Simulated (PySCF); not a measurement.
# C₂H₆BFN₂: core binding energies at several levels of theory, part 3 of 4

PySCF 2.14.0. Atoms count from 0.

## Step 8: Core holes by ΔSCF: SCAN, X2C

What the job is given:

```
{"job": {"kind": "xps", "basis": "pcX-1"}, "charge": 0, "multiplicity": 1}
C      1.800746     1.029973    -0.057975
N      0.720814     0.516428    -0.461641
C      0.235211    -0.685099     0.161883
B     -1.265178    -0.526612     0.650294
N     -2.014964     0.598031     0.327628
F     -1.812129    -1.520318     1.370269
H      2.168696     1.958041    -0.519096
H      2.419948     0.589454     0.750265
H      0.210736    -1.488394    -0.599837
H      0.881835    -1.056841     0.985655
H     -1.601330     1.323351    -0.244936
H     -2.983182     0.729373     0.585386
```

Level: delta-SCF UKS SCAN, pcX-1 on the ionised atom, pcseg-1 elsewhere, spin-free X2C.

The log of the run:

```text
ground state, core basis on atom 0 (C), 124 functions
  cycle   1  E = -314.01529899  |g| = 6.18e-01
  cycle   2  E = -313.91340892  |g| = 9.39e-01
  cycle   3  E = -314.08701789  |g| = 1.87e-01
  cycle   4  E = -314.09452484  |g| = 5.51e-02
  cycle   5  E = -314.09510084  |g| = 2.11e-02
  cycle   6  E = -314.09520018  |g| = 4.91e-03
  cycle   7  E = -314.09520339  |g| = 2.10e-03
  cycle   8  E = -314.09520571  |g| = 7.41e-04
  cycle   9  E = -314.09520471  |g| = 1.96e-04
  E(ground) = -314.10257478 Eh
hole in C 1s of atom 0
  cycle   1  E = -302.81592526  |g| = 1.50e+00
  cycle   2  E = -300.73083860  |g| = 2.14e+00
  cycle   3  E = -302.93684875  |g| = 9.45e-01
  cycle   4  E = -303.29275990  |g| = 4.21e-01
  cycle   5  E = -303.34577379  |g| = 2.65e-01
  cycle   6  E = -303.37613250  |g| = 6.91e-02
  cycle   7  E = -303.37797894  |g| = 3.40e-02
  cycle   8  E = -303.37852223  |g| = 1.02e-02
  cycle   9  E = -303.37861477  |g| = 4.94e-03
  cycle  10  E = -303.37865512  |g| = 3.87e-03
  cycle  11  E = -303.37867966  |g| = 2.33e-03
  cycle  12  E = -303.37868900  |g| = 1.31e-03
  cycle  13  E = -303.37869127  |g| = 3.31e-04
  E(ion) = -303.38536290 Eh   <S^2> = 0.8042   hole on atom = 1.000   binding energy = 291.630 eV
ground state, core basis on atom 1 (N), 124 functions
  cycle   1  E = -314.09555689  |g| = 6.48e-02
  cycle   2  E = -314.09142415  |g| = 1.48e-01
  cycle   3  E = -314.09641183  |g| = 1.16e-02
  cycle   4  E = -314.09644263  |g| = 4.52e-03
  cycle   5  E = -314.09644856  |g| = 1.31e-03
  cycle   6  E = -314.09644780  |g| = 3.63e-04
  E(ground) = -314.10257229 Eh
hole in N 1s of atom 1
  cycle   1  E = -298.51201849  |g| = 1.85e+00
  cycle   2  E = -296.25198492  |g| = 2.44e+00
  cycle   3  E = -298.75422218  |g| = 9.47e-01
  cycle   4  E = -299.14703494  |g| = 4.09e-01
  cycle   5  E = -299.19776334  |g| = 1.64e-01
  cycle   6  E = -299.20925336  |g| = 5.51e-02
  cycle   7  E = -299.21047903  |g| = 1.92e-02
  cycle   8  E = -299.21062920  |g| = 5.31e-03
  cycle   9  E = -299.21065569  |g| = 2.64e-03
  cycle  10  E = -299.21066799  |g| = 1.64e-03
  cycle  11  E = -299.21066988  |g| = 1.18e-03
  cycle  12  E = -299.21067179  |g| = 2.59e-04
  E(ion) = -299.21643887 Eh   <S^2> = 0.7906   hole on atom = 1.000   binding energy = 405.072 eV
ground state, core basis on atom 2 (C), 124 functions
  cycle   1  E = -314.09511296  |g| = 4.19e-02
  cycle   2  E = -314.09431250  |g| = 7.17e-02
  cycle   3  E = -314.09540599  |g| = 1.55e-02
  cycle   4  E = -314.09545833  |g| = 5.55e-03
  cycle   5  E = -314.09546481  |g| = 1.27e-03
  cycle   6  E = -314.09546538  |g| = 1.90e-04
  E(ground) = -314.10264031 Eh
hole in C 1s of atom 2
  cycle   1  E = -302.84527745  |g| = 1.51e+00
  cycle   2  E = -301.97834758  |g| = 1.93e+00
  cycle   3  E = -303.30066472  |g| = 4.78e-01
  cycle   4  E = -303.33795055  |g| = 3.70e-01
  cycle   5  E = -303.39984330  |g| = 8.84e-02
  cycle   6  E = -303.40279075  |g| = 3.56e-02
  cycle   7  E = -303.40333663  |g| = 8.71e-03
  cycle   8  E = -303.40337179  |g| = 4.42e-03
  cycle   9  E = -303.40338628  |g| = 1.56e-03
  cycle  10  E = -303.40338789  |g| = 1.32e-03
  cycle  11  E = -303.40338979  |g| = 6.52e-04
  cycle  12  E = -303.40339118  |g| = 3.11e-04
  E(ion) = -303.40927559 Eh   <S^2> = 0.7695   hole on atom = 1.000   binding energy = 290.981 eV
ground state, core basis on atom 3 (B), 124 functions
  cycle   1  E = -314.09532427  |g| = 3.58e-02
  cycle   2  E = -314.09505954  |g| = 4.31e-02
  cycle   3  E = -314.09549595  |g| = 1.41e-02
  cycle   4  E = -314.09553042  |g| = 7.94e-03
  cycle   5  E = -314.09554628  |g| = 1.22e-03
  cycle   6  E = -314.09554505  |g| = 2.85e-04
  E(ground) = -314.10355596 Eh
hole in B 1s of atom 3
  cycle   1  E = -306.45673187  |g| = 1.17e+00
  cycle   2  E = -304.56072356  |g| = 1.90e+00
  cycle   3  E = -306.61753202  |g| = 6.57e-01
  cycle   4  E = -306.77969532  |g| = 3.53e-01
  cycle   5  E = -306.82427535  |g| = 2.09e-01
  cycle   6  E = -306.84453467  |g| = 5.16e-02
  cycle   7  E = -306.84591678  |g| = 1.74e-02
  cycle   8  E = -306.84608703  |g| = 1.08e-02
  cycle   9  E = -306.84616957  |g| = 6.26e-03
  cycle  10  E = -306.84620696  |g| = 4.95e-03
  cycle  11  E = -306.84623491  |g| = 2.30e-03
  cycle  12  E = -306.84624248  |g| = 1.51e-03
  cycle  13  E = -306.84624485  |g| = 3.33e-04
  E(ion) = -306.85673403 Eh   <S^2> = 0.8007   hole on atom = 1.000   binding energy = 197.196 eV
ground state, core basis on atom 4 (N), 124 functions
  cycle   1  E = -314.09607329  |g| = 3.49e-02
  cycle   2  E = -314.09567990  |g| = 5.25e-02
  cycle   3  E = -314.09626822  |g| = 5.96e-03
  cycle   4  E = -314.09627151  |g| = 5.37e-03
  cycle   5  E = -314.09627564  |g| = 1.13e-03
  cycle   6  E = -314.09627706  |g| = 2.90e-04
  E(ground) = -314.10166094 Eh
hole in N 1s of atom 4
  cycle   1  E = -298.52359469  |g| = 1.85e+00
  cycle   2  E = -297.74101455  |g| = 2.08e+00
  cycle   3  E = -299.11408450  |g| = 4.80e-01
  cycle   4  E = -299.15167426  |g| = 3.61e-01
  cycle   5  E = -299.19885858  |g| = 1.14e-01
  cycle   6  E = -299.20392123  |g| = 5.05e-02
  cycle   7  E = -299.20497811  |g| = 1.58e-02
  cycle   8  E = -299.20507729  |g| = 3.83e-03
  cycle   9  E = -299.20508490  |g| = 1.07e-03
  cycle  10  E = -299.20508583  |g| = 6.70e-04
  cycle  11  E = -299.20508671  |g| = 2.04e-04
  E(ion) = -299.21063305 Eh   <S^2> = 0.7633   hole on atom = 1.000   binding energy = 405.206 eV
ground state, core basis on atom 5 (F), 124 functions
  cycle   1  E = -314.09257689  |g| = 4.62e-02
  cycle   2  E = -314.09219249  |g| = 5.30e-02
  cycle   3  E = -314.09277649  |g| = 1.25e-02
  cycle   4  E = -314.09280758  |g| = 4.96e-03
  cycle   5  E = -314.09281217  |g| = 6.31e-04
  cycle   6  E = -314.09281326  |g| = 3.04e-04
  E(ground) = -314.10319647 Eh
hole in F 1s of atom 5
  cycle   1  E = -287.76292384  |g| = 2.57e+00
  cycle   2  E = -287.67730999  |g| = 2.08e+00
  cycle   3  E = -288.55946823  |g| = 4.10e-01
  cycle   4  E = -288.56021903  |g| = 3.73e-01
  cycle   5  E = -288.62900913  |g| = 4.88e-02
  cycle   6  E = -288.63003665  |g| = 2.06e-02
  cycle   7  E = -288.63025016  |g| = 6.18e-03
  cycle   8  E = -288.63026179  |g| = 4.05e-03
  cycle   9  E = -288.63026934  |g| = 4.54e-04
  E(ion) = -288.64769088 Eh   <S^2> = 0.7560   hole on atom = 1.000   binding energy = 692.680 eV
```

Wall time 33 s (1 thread of Arm Neoverse V1, shared host); peak memory 0.57 GiB.

The holes in one table. −ε is the ground-state orbital energy:

```csv
hole,stands for,environment,ΔSCF (eV),−ε (eV),⟨S²⟩
C1s on C0,C0,C=N carbon,291.63,274.5,0.804
N1s on N1,N1,imine nitrogen,405.07,385.9,0.791
C1s on C2,C2,sp3 CH2 bonded to B and N,290.98,273.8,0.769
B1s on B3,B3,"boron bonded to C, F, N",197.20,180.9,0.801
N1s on N4,N4,"nitrogen bonded to B, 2 H",405.21,385.6,0.763
F1s on F5,F5,fluorine bonded to B,692.68,665.9,0.756
```

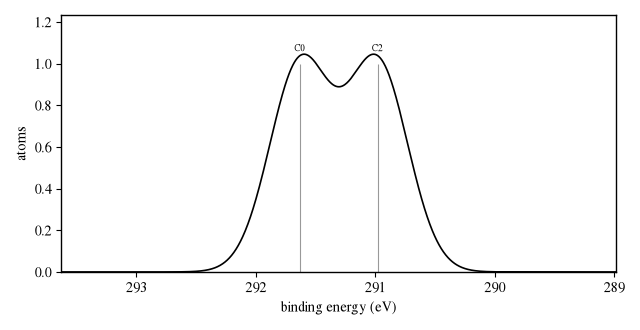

The C1s photoelectron lines, weighted by the number of atoms. Lines are broadened to a width of 0.60 eV (Gaussian).

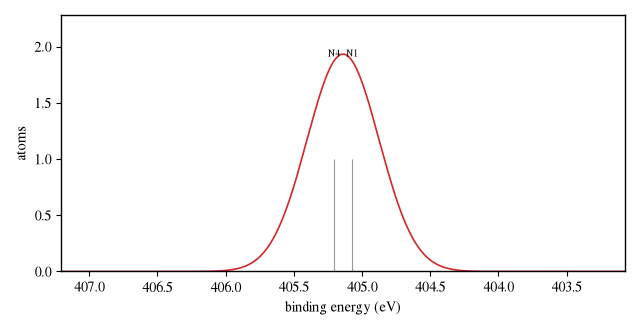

The N1s photoelectron lines, weighted by the number of atoms. Lines are broadened to a width of 0.60 eV (Gaussian).

## Step 9: X-ray photoelectron lines: SCAN, X2C

Settings changed since step 8:

```diff
@@ -1,2 +1,2 @@
-{"job": {"kind": "xps", "basis": "pcX-1"}, "charge": 0, "multiplicity": 1}
+{"job": {"kind": "xps", "basis": "def2-TZVP"}, "charge": 0, "multiplicity": 1}
 C      1.800746     1.029973    -0.057975
```

Level: delta-SCF UKS SCAN, def2-TZVP on the ionised atom, pcseg-1 elsewhere, spin-free X2C.

The log of the run:

```text
ground state, core basis on atom 0 (C), 131 functions
  cycle   1  E = -314.03530986  |g| = 6.19e-01
  cycle   2  E = -313.93349526  |g| = 9.40e-01
  cycle   3  E = -314.10796379  |g| = 1.90e-01
  cycle   4  E = -314.11567461  |g| = 5.45e-02
  cycle   5  E = -314.11624269  |g| = 2.11e-02
  cycle   6  E = -314.11634009  |g| = 4.91e-03
  cycle   7  E = -314.11634447  |g| = 2.04e-03
  cycle   8  E = -314.11634594  |g| = 7.91e-04
  cycle   9  E = -314.11634592  |g| = 1.95e-04
  E(ground) = -314.12424067 Eh
hole in C 1s of atom 0
  cycle   1  E = -302.83545485  |g| = 1.46e+00
  cycle   2  E = -300.77447590  |g| = 2.00e+00
  cycle   3  E = -302.90921304  |g| = 9.75e-01
  cycle   4  E = -303.28658908  |g| = 4.39e-01
  cycle   5  E = -303.34915762  |g| = 2.75e-01
  cycle   6  E = -303.38253864  |g| = 7.65e-02
  cycle   7  E = -303.38473803  |g| = 3.91e-02
  cycle   8  E = -303.38544853  |g| = 1.13e-02
  cycle   9  E = -303.38555202  |g| = 5.14e-03
  cycle  10  E = -303.38559304  |g| = 4.17e-03
  cycle  11  E = -303.38562489  |g| = 2.54e-03
  cycle  12  E = -303.38563419  |g| = 1.40e-03
  cycle  13  E = -303.38563831  |g| = 3.92e-04
  E(ion) = -303.39248055 Eh   <S^2> = 0.8024   hole on atom = 1.000   binding energy = 292.026 eV
ground state, core basis on atom 1 (N), 131 functions
  cycle   1  E = -314.12577497  |g| = 2.94e-02
  cycle   2  E = -314.12509701  |g| = 6.09e-02
  cycle   3  E = -314.12594976  |g| = 8.95e-03
  cycle   4  E = -314.12596599  |g| = 2.75e-03
  cycle   5  E = -314.12596891  |g| = 7.62e-04
  cycle   6  E = -314.12596980  |g| = 2.49e-04
  E(ground) = -314.13271370 Eh
hole in N 1s of atom 1
  cycle   1  E = -298.53559104  |g| = 1.80e+00
  cycle   2  E = -296.27529885  |g| = 2.29e+00
  cycle   3  E = -298.72427471  |g| = 9.85e-01
  cycle   4  E = -299.14884660  |g| = 4.24e-01
  cycle   5  E = -299.20540741  |g| = 1.74e-01
  cycle   6  E = -299.21913177  |g| = 5.89e-02
  cycle   7  E = -299.22059733  |g| = 2.09e-02
  cycle   8  E = -299.22078103  |g| = 5.83e-03
  cycle   9  E = -299.22081507  |g| = 2.92e-03
  cycle  10  E = -299.22083362  |g| = 1.40e-03
  cycle  11  E = -299.22083602  |g| = 1.36e-03
  cycle  12  E = -299.22083723  |g| = 3.60e-04
  E(ion) = -299.22651730 Eh   <S^2> = 0.7913   hole on atom = 1.000   binding energy = 405.618 eV
ground state, core basis on atom 2 (C), 131 functions
  cycle   1  E = -314.11506627  |g| = 1.89e-02
  cycle   2  E = -314.11489623  |g| = 3.27e-02
  cycle   3  E = -314.11512506  |g| = 7.46e-03
  cycle   4  E = -314.11513505  |g| = 3.15e-03
  cycle   5  E = -314.11513875  |g| = 4.70e-04
  E(ground) = -314.12271529 Eh
hole in C 1s of atom 2
  cycle   1  E = -302.86421718  |g| = 1.47e+00
  cycle   2  E = -302.01572524  |g| = 1.81e+00
  cycle   3  E = -303.28091484  |g| = 5.25e-01
  cycle   4  E = -303.34421277  |g| = 3.71e-01
  cycle   5  E = -303.40607881  |g| = 8.70e-02
  cycle   6  E = -303.40900781  |g| = 3.48e-02
  cycle   7  E = -303.40953047  |g| = 9.55e-03
  cycle   8  E = -303.40957476  |g| = 4.33e-03
  cycle   9  E = -303.40958925  |g| = 1.88e-03
  cycle  10  E = -303.40959197  |g| = 1.41e-03
  cycle  11  E = -303.40959406  |g| = 6.82e-04
  cycle  12  E = -303.40959331  |g| = 3.07e-04
  E(ion) = -303.41555960 Eh   <S^2> = 0.7684   hole on atom = 1.000   binding energy = 291.357 eV
ground state, core basis on atom 3 (B), 131 functions
  cycle   1  E = -314.11528122  |g| = 3.56e-02
  cycle   2  E = -314.11509969  |g| = 4.39e-02
  cycle   3  E = -314.11550547  |g| = 7.70e-03
  cycle   4  E = -314.11551705  |g| = 2.43e-03
  cycle   5  E = -314.11551853  |g| = 4.90e-04
  E(ground) = -314.12358982 Eh
hole in B 1s of atom 3
  cycle   1  E = -306.47549097  |g| = 1.15e+00
  cycle   2  E = -304.61053540  |g| = 1.79e+00
  cycle   3  E = -306.60001914  |g| = 6.89e-01
  cycle   4  E = -306.79226324  |g| = 3.38e-01
  cycle   5  E = -306.83231434  |g| = 2.18e-01
  cycle   6  E = -306.85391305  |g| = 5.66e-02
  cycle   7  E = -306.85563890  |g| = 1.83e-02
  cycle   8  E = -306.85581182  |g| = 1.13e-02
  cycle   9  E = -306.85589497  |g| = 6.39e-03
  cycle  10  E = -306.85594020  |g| = 4.34e-03
  cycle  11  E = -306.85597069  |g| = 2.30e-03
  cycle  12  E = -306.85598160  |g| = 1.53e-03
  cycle  13  E = -306.85598264  |g| = 3.90e-04
  E(ion) = -306.86714483 Eh   <S^2> = 0.7933   hole on atom = 1.000   binding energy = 197.458 eV
ground state, core basis on atom 4 (N), 131 functions
  cycle   1  E = -314.12612185  |g| = 2.47e-02
  cycle   2  E = -314.12597741  |g| = 3.75e-02
  cycle   3  E = -314.12619739  |g| = 5.51e-03
  cycle   4  E = -314.12619986  |g| = 4.94e-03
  cycle   5  E = -314.12620399  |g| = 6.36e-04
  cycle   6  E = -314.12620381  |g| = 2.33e-04
  E(ground) = -314.13210281 Eh
hole in N 1s of atom 4
  cycle   1  E = -298.55048103  |g| = 1.80e+00
  cycle   2  E = -297.78582429  |g| = 1.92e+00
  cycle   3  E = -299.10420844  |g| = 5.24e-01
  cycle   4  E = -299.16589822  |g| = 3.56e-01
  cycle   5  E = -299.21115068  |g| = 1.21e-01
  cycle   6  E = -299.21695316  |g| = 5.05e-02
  cycle   7  E = -299.21798520  |g| = 1.57e-02
  cycle   8  E = -299.21808208  |g| = 4.04e-03
  cycle   9  E = -299.21809102  |g| = 1.20e-03
  cycle  10  E = -299.21809176  |g| = 6.93e-04
  cycle  11  E = -299.21809239  |g| = 2.34e-04
  E(ion) = -299.22369028 Eh   <S^2> = 0.7629   hole on atom = 1.000   binding energy = 405.679 eV
ground state, core basis on atom 5 (F), 131 functions
  cycle   1  E = -314.15258884  |g| = 5.53e-02
  cycle   2  E = -314.15201413  |g| = 8.21e-02
  cycle   3  E = -314.15290246  |g| = 1.04e-02
  cycle   4  E = -314.15291653  |g| = 3.73e-03
  cycle   5  E = -314.15291804  |g| = 9.68e-04
  cycle   6  E = -314.15291864  |g| = 2.69e-04
  E(ground) = -314.16295212 Eh
hole in F 1s of atom 5
  cycle   1  E = -287.81538194  |g| = 2.46e+00
  cycle   2  E = -287.76746005  |g| = 1.85e+00
  cycle   3  E = -288.58716719  |g| = 4.44e-01
  cycle   4  E = -288.60788330  |g| = 3.55e-01
  cycle   5  E = -288.66969495  |g| = 5.13e-02
  cycle   6  E = -288.67079404  |g| = 2.12e-02
  cycle   7  E = -288.67101719  |g| = 5.68e-03
  cycle   8  E = -288.67102486  |g| = 4.31e-03
  cycle   9  E = -288.67103297  |g| = 4.24e-04
  E(ion) = -288.68876167 Eh   <S^2> = 0.7557   hole on atom = 1.000   binding energy = 693.188 eV
```

Run time: 37 s. Hardware: 1 thread of Arm Neoverse V1, shared host; peak memory 0.57 GiB.

Binding energies by hole, beside the orbital energy of the ground state; the difference holds orbital relaxation and, for a density functional, its self-interaction error:

```csv
hole,stands for,environment,ΔSCF (eV),−ε (eV),⟨S²⟩
C1s on C0,C0,C=N carbon,292.03,274.6,0.802
N1s on N1,N1,imine nitrogen,405.62,386.0,0.791
C1s on C2,C2,sp3 CH2 bonded to B and N,291.36,273.8,0.768
B1s on B3,B3,"boron bonded to C, F, N",197.46,181.0,0.793
N1s on N4,N4,"nitrogen bonded to B, 2 H",405.68,385.7,0.763
F1s on F5,F5,fluorine bonded to B,693.19,666.3,0.756
```

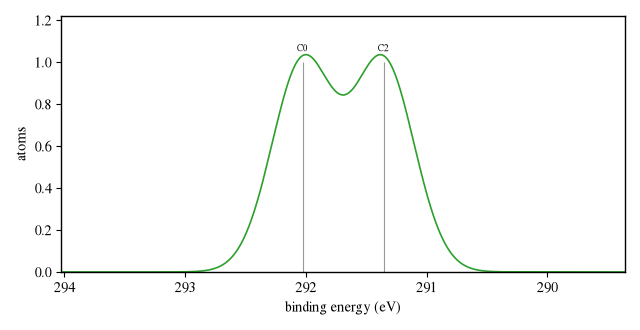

The C1s photoelectron lines, weighted by the number of atoms. Lines are broadened to a width of 0.60 eV (Gaussian).

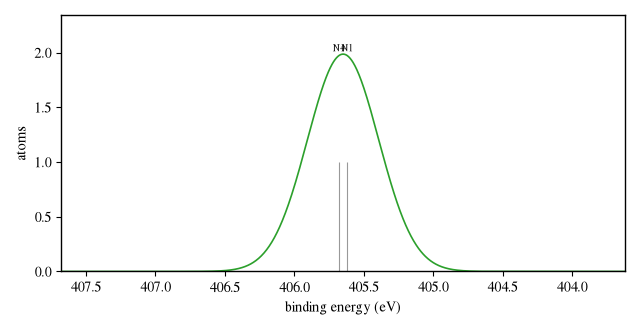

The N1s photoelectron lines, weighted by the number of atoms. Lines are broadened to a width of 0.60 eV (Gaussian).

[end of part 3 of 4]
